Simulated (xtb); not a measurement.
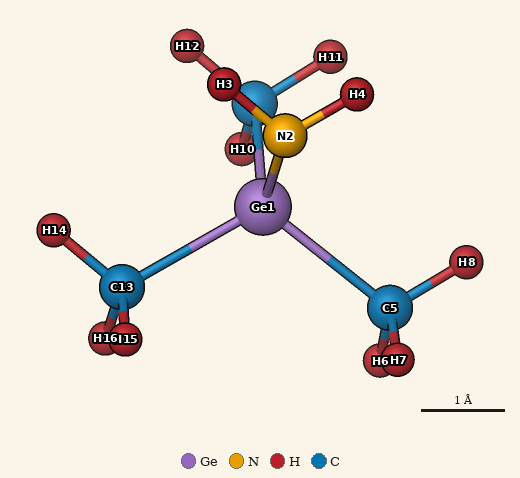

The starting structure (ball-and-stick view, seen at a tilt; atoms are numbered from 1 in the order of the input). Sticks mark near contacts.

Geometry relaxation of C₃H₁₁GeN (part 1 of 3)

- system: C₃H₁₁GeN (Ge(NH2)Me3)
- method: GFN2-xTB, ALPB solvent ch2cl2 (xtb 6.7.1)

The geometry was optimised with GFN2-xTB.

## Input (input.xyz)
```
16
start
Ge     0.01544    -0.02806     0.12101
N      0.10070    -0.19339     1.94842
H     -0.78698    -0.28941     2.42088
H      0.62788     0.52218     2.42846
C      1.90007    -0.00643    -0.49042
H      1.95653    -0.02011    -1.57464
H      2.42659    -0.87558    -0.10924
H      2.41477     0.88278    -0.13794
C     -0.92964     1.63427    -0.47099
H     -0.95434     1.69246    -1.55374
H     -0.42550     2.52085    -0.09655
H     -1.95376     1.64782    -0.10857
C     -0.95754    -1.63680    -0.50453
H     -1.98381    -1.63507    -0.14866
H     -0.47268    -2.53444    -0.13426
H     -0.97771    -1.68105    -1.58921
```

## File xcontrol
```
$gbsa
   gbsagrid=tight
$end
```

Launch command:
```bash
xtb input.xyz --opt --alpb ch2cl2 -I xcontrol > xtb.out 2> xtb.err
```

## The program's output
```
* xtb version 6.7.1
   ID    Z sym.   atoms
    1   32 Ge     1
    2    7 N      2
    3    1 H      3, 4, 6-8, 10-12, 14-16
    4    6 C      5, 9, 13

           -------------------------------------------------
          |                Calculation Setup                |
           -------------------------------------------------

          program call               : xtb input.xyz --opt --alpb ch2cl2 -I xcontrol
          coordinate file            : input.xyz
          omp threads                :                     1

           -------------------------------------------------
          |                 G F N 2 - x T B                 |
           -------------------------------------------------

      * Hamiltonian:
        H0-scaling (s, p, d)           1.850000    2.230000    2.230000
        zeta-weighting                 0.500000
      * Dispersion:
        s8                             2.700000
        a1                             0.520000
        a2                             5.000000
        s9                             5.000000
      * Repulsion:
        kExp                           1.500000    1.000000
        rExp                           1.000000
      * Coulomb:
        alpha                          2.000000
        third order                    shell-resolved
        anisotropic                    true
        a3                             3.000000
        a5                             4.000000
        cn-shift                       1.200000
        cn-exp                         4.000000
        max-rad                        5.000000

      * Solvation model:               ALPB
        Solvent                        ch2cl2
        Parameter file                 internal GFN2-xTB/ALPB
        Dielectric constant                8.9300E+00
        Reference state                gsolv [1 M gas/solution]
        Free energy shift                  4.1487E-03 Eh       2.6033E+00 kcal/mol
        Temperature                        2.9815E+02 K
        Density                            1.3300E+00 kg/L
        Solvent mass                       8.4930E+01 g/mol
        Interaction kernel             P16
        Born radius scaling (c1)           1.5691E+00
        Born radii integrator          GBOBC
        Born offset                        0.0000E+00 a0       0.0000E+00 AA
        H-bond correction              false
        Ion screening                  false
        Surface tension                    1.0000E-05 Eh       1.5569E+01 dyn/cm
        Grid points                               974 per atom

          ...................................................
          :                      SETUP                      :
          :.................................................:
          :  # basis functions                  37          :
          :  # atomic orbitals                  36          :
          :  # shells                           22          :
          :  # electrons                        32          :
          :  max. iterations                   250          :
          :  Hamiltonian                  GFN2-xTB          :
          :  restarted?                      false          :
          :  GBSA solvation                   true          :
          :  PC potential                    false          :
          :  electronic temp.          300.0000000     K    :
          :  accuracy                    1.0000000          :
          :  -> integral cutoff          0.2500000E+02      :
          :  -> integral neglect         0.1000000E-07      :
          :  -> SCF convergence          0.1000000E-05 Eh   :
          :  -> wf. convergence          0.1000000E-03 e    :
          :  Broyden damping             0.4000000          :
          :  net charge                          0          :
          :  unpaired electrons                  0          :
          ...................................................

 iter      E             dE          RMSdq      gap      omega  full diag
   1    -16.5922611 -0.165923E+02  0.435E+00    6.78       0.0  T
   2    -16.1376664  0.454595E+00  0.520E+00    8.92       1.0  T
   3    -17.0869524 -0.949286E+00  0.136E+00    7.49       1.0  T
   4    -17.0883435 -0.139117E-02  0.693E-01    7.43       1.0  T
   5    -17.0872176  0.112595E-02  0.244E-01    7.49       1.0  T
   6    -17.0885732 -0.135562E-02  0.102E-01    7.45       1.0  T
   7    -17.0885864 -0.131918E-04  0.463E-02    7.44       1.0  T
   8    -17.0885880 -0.156841E-05  0.813E-03    7.44       3.1  T
   9    -17.0885880  0.254573E-07  0.707E-03    7.44       3.5  T
  10    -17.0885880 -0.486374E-07  0.132E-03    7.44      19.0  T
  11    -17.0885880 -0.530761E-08  0.266E-04    7.44      93.9  T
  12    -17.0885880 -0.246878E-10  0.688E-05    7.44     363.2  T

   *** convergence criteria satisfied after 12 iterations ***

         #    Occupation            Energy/Eh            Energy/eV
      -------------------------------------------------------------
         1        2.0000           -0.6320977             -17.2003
       ...           ...                  ...                  ...
        10        2.0000           -0.4626639             -12.5897
        11        2.0000           -0.4609008             -12.5417
        12        2.0000           -0.4588819             -12.4868
        13        2.0000           -0.4385006             -11.9322
        14        2.0000           -0.4055585             -11.0358
        15        2.0000           -0.3999460             -10.8831
        16        2.0000           -0.3693911             -10.0516 (HOMO)
        17                         -0.0961190              -2.6155 (LUMO)
        18                         -0.0314284              -0.8552
        19                         -0.0039412              -0.1072
        20                          0.0038021               0.1035
        21                          0.1261485               3.4327
       ...                                ...                  ...
        36                          1.0754159              29.2636
      -------------------------------------------------------------
                  HL-Gap            0.2732721 Eh            7.4361 eV
             Fermi-level           -0.2327550 Eh           -6.3336 eV

 SCC (total)                   0 d,  0 h,  0 min,  0.009 sec
 SCC setup                      ...        0 min,  0.001 sec (  8.830%)
 Dispersion                     ...        0 min,  0.000 sec (  0.763%)
 classical contributions        ...        0 min,  0.000 sec (  0.203%)
 integral evaluation            ...        0 min,  0.001 sec ( 13.543%)
 iterations                     ...        0 min,  0.004 sec ( 46.267%)
 molecular gradient             ...        0 min,  0.003 sec ( 29.366%)
 printout                       ...        0 min,  0.000 sec (  0.951%)

         :::::::::::::::::::::::::::::::::::::::::::::::::::::
         ::                     SUMMARY                     ::
         :::::::::::::::::::::::::::::::::::::::::::::::::::::
         :: total energy             -16.869801598588 Eh    ::
         :: total w/o Gsasa/hb       -16.860869038665 Eh    ::
         :: gradient norm              0.001900851404 Eh/a0 ::
         :: HOMO-LUMO gap              7.436111726511 eV    ::
         ::.................................................::
         :: SCC energy               -17.088534437852 Eh    ::
         :: -> isotropic ES            0.015197051103 Eh    ::
         :: -> anisotropic ES          0.005586063409 Eh    ::
         :: -> anisotropic XC          0.010293015123 Eh    ::
         :: -> dispersion             -0.008986230117 Eh    ::
         :: -> Gsolv                  -0.009610424275 Eh    ::
         ::    -> Gelec               -0.000677864353 Eh    ::
         ::    -> Gsasa               -0.013081257283 Eh    ::
         ::    -> Ghb                  0.000000000000 Eh    ::
         ::    -> Gshift               0.004148697361 Eh    ::
         :: repulsion energy           0.218732839264 Eh    ::
         :: add. restraining           0.000000000000 Eh    ::
         :: total charge               0.000000000000 e     ::
         :::::::::::::::::::::::::::::::::::::::::::::::::::::

      -----------------------------------------------------------
     |                   =====================                   |
     |                        A N C O P T                        |
     |                   =====================                   |
     |               Approximate Normal Coordinate               |
     |                Rational Function Optimizer                |
      -----------------------------------------------------------
      -----------------------------------------------------------
     |                   =====================                   |
     |                        A N C O P T                        |
     |                   =====================                   |
     |               Approximate Normal Coordinate               |
     |                Rational Function Optimizer                |
      -----------------------------------------------------------

          ...................................................
          :                      SETUP                      :
          :.................................................:
          :   optimization level            normal          :
          :   max. optcycles                   200          :
          :   ANC micro-cycles                  20          :
          :   degrees of freedom                42          :
          :.................................................:
          :   RF solver                   davidson          :
          :   write xtbopt.log                true          :
          :   linear?                        false          :
          :   energy convergence         0.5000000E-05 Eh   :
          :   grad. convergence          0.1000000E-02 Eh/α :
          :   maxmium RF displ.          1.0000000          :
          :   Hlow (freq-cutoff)         0.1000000E-01      :
          :   Hmax (freq-cutoff)         5.0000000          :
          :   S6 in model hess.         20.0000000          :
          ...................................................

generating ANC from exact Hessian ...
Using Lindh-Hessian (1995)
 Shifting diagonal of input Hessian by    8.1045055687705217E-003
 Lowest  eigenvalues of input Hessian
    0.000000    0.000000    0.000000    0.000000    0.000000    0.000000
    0.010000    0.010026    0.011380    0.011541    0.011558    0.011916
    0.012486    0.013023    0.015071    0.029521    0.029749    0.031143
 Highest eigenvalues
    1.084098    1.084794    1.087441    1.088631    1.250485    1.302840

........................................................................
.............................. CYCLE    1 ..............................
........................................................................

 iter      E             dE          RMSdq      gap      omega  full diag
   1    -17.0885880 -0.170886E+02  0.784E-06    7.44       0.0  T
   2    -17.0885880  0.152767E-12  0.421E-06    7.44    5940.2  T
   3    -17.0885880  0.330402E-12  0.542E-06    7.44    4613.8  T
     SCC iter.                  ...        0 min,  0.002 sec
     gradient                   ...        0 min,  0.003 sec
 * total energy  :   -16.8698016 Eh     change       -0.2994938E-11 Eh
   gradient norm :     0.0019008 Eh/α   predicted     0.0000000E+00 (-100.00%)
   displ. norm   :     0.0201546 α      lambda       -0.1552812E-04
   maximum displ.:     0.0098699 α      in ANC's #16, #15, #27, ...

........................................................................
.............................. CYCLE    2 ..............................
........................................................................

 iter      E             dE          RMSdq      gap      omega  full diag
   1    -17.0872474 -0.170872E+02  0.293E-02    7.39       0.0  T
   2    -17.0872447  0.268061E-05  0.180E-02    7.40       1.4  T
   3    -17.0872402  0.449555E-05  0.218E-02    7.39       1.1  T
   4    -17.0872500 -0.974369E-05  0.351E-03    7.40       7.1  T
   5    -17.0872500  0.128850E-08  0.186E-03    7.40      13.4  T
   6    -17.0872500 -0.118600E-07  0.550E-04    7.40      45.4  T
   7    -17.0872500 -0.942247E-09  0.101E-04    7.40     247.4  T
     SCC iter.                  ...        0 min,  0.003 sec
     gradient                   ...        0 min,  0.003 sec
 * total energy  :   -16.8698150 Eh     change       -0.1344237E-04 Eh
   gradient norm :     0.0009177 Eh/α   predicted    -0.7766305E-05 ( -42.23%)
   displ. norm   :     0.0143305 α      lambda       -0.4065384E-05
   maximum displ.:     0.0092294 α      in ANC's #8, #18, #1, ...

........................................................................
.............................. CYCLE    3 ..............................
........................................................................

 iter      E             dE          RMSdq      gap      omega  full diag
   1    -17.0870336 -0.170870E+02  0.211E-02    7.39       0.0  T
   2    -17.0870333  0.301247E-06  0.132E-02    7.39       1.9  T
   3    -17.0870286  0.463730E-05  0.124E-02    7.39       2.0  T
   4    -17.0870339 -0.528847E-05  0.256E-03    7.39       9.8  T
   5    -17.0870339 -0.193113E-07  0.121E-03    7.39      20.7  T
   6    -17.0870339 -0.367886E-08  0.435E-04    7.39      57.4  T
   7    -17.0870339 -0.693490E-10  0.141E-04    7.39     176.9  T
     SCC iter.                  ...        0 min,  0.003 sec
     gradient                   ...        0 min,  0.003 sec
 * total energy  :   -16.8698184 Eh     change       -0.3339649E-05 Eh
   gradient norm :     0.0005768 Eh/α   predicted    -0.2034485E-05 ( -39.08%)
   displ. norm   :     0.0127319 α      lambda       -0.1597808E-05
   maximum displ.:     0.0082578 α      in ANC's #1, #8, #6, ...

   *** GEOMETRY OPTIMIZATION CONVERGED AFTER 3 ITERATIONS ***

------------------------------------------------------------------------
 total energy gain   :        -0.0000168 Eh       -0.0105 kcal/mol
 total RMSD          :         0.0072544 a0        0.0038 Å
 total power (kW/mol):        -0.0146871 (step)   -1.7826 (real)
------------------------------------------------------------------------

 ANCopt (total)                0 d,  0 h,  0 min,  0.025 sec
 optimizer setup                ...        0 min,  0.000 sec (  0.209%)
 model hessian                  ...        0 min,  0.003 sec ( 11.381%)
 ANC generation                 ...        0 min,  0.000 sec (  1.115%)
 coordinate transformation      ...        0 min,  0.000 sec (  0.091%)
 single point calculation       ...        0 min,  0.021 sec ( 83.327%)
 optimization log               ...        0 min,  0.000 sec (  0.735%)
 hessian update                 ...        0 min,  0.000 sec (  0.132%)
 rational function              ...        0 min,  0.000 sec (  1.585%)

================
 final structure:
================
16
 xtb: 6.7.1
Ge           0.01608028768758       -0.02927856215224        0.12122753817533
N            0.10267432769824       -0.19686933765088        1.95262751366066
H           -0.78944259893470       -0.28218346168850        2.42116456226071
H            0.62435949075706        0.52705535592696        2.42848415048979
C            1.90287300709874       -0.00677849817828       -0.49174593596450
H            1.95859301104137       -0.01948908859421       -1.57655144169165
H            2.42922085770725       -0.87716493984763       -0.11132135121364
H            2.41804911465948        0.88237248787558       -0.13804693562976
C           -0.93056756514920        1.63559028230238       -0.46941006789226
H           -0.95524954909883        1.69363513308282       -1.55274979842778
H           -0.42580899395050        2.52230450754257       -0.09450456952438
H           -1.95510203863694        1.64848568158481       -0.10646754038509
C           -0.95865065418857       -1.63944321004284       -0.50595247096649
H           -1.98554654911484       -1.63747929345293       -0.15019001716411
H           -0.47350134924627       -2.53755740455779       -0.13532936883463
H           -0.97796079832986       -1.68317965214983       -1.59121426689221

 Bond Distances (Angstroems)
```

Time and hardware: the xtb run behind this (16 atoms in its input) took 0.08 s (wall time) on one thread of Intel Xeon at 2.7 GHz. The host was shared, so the time is rough.
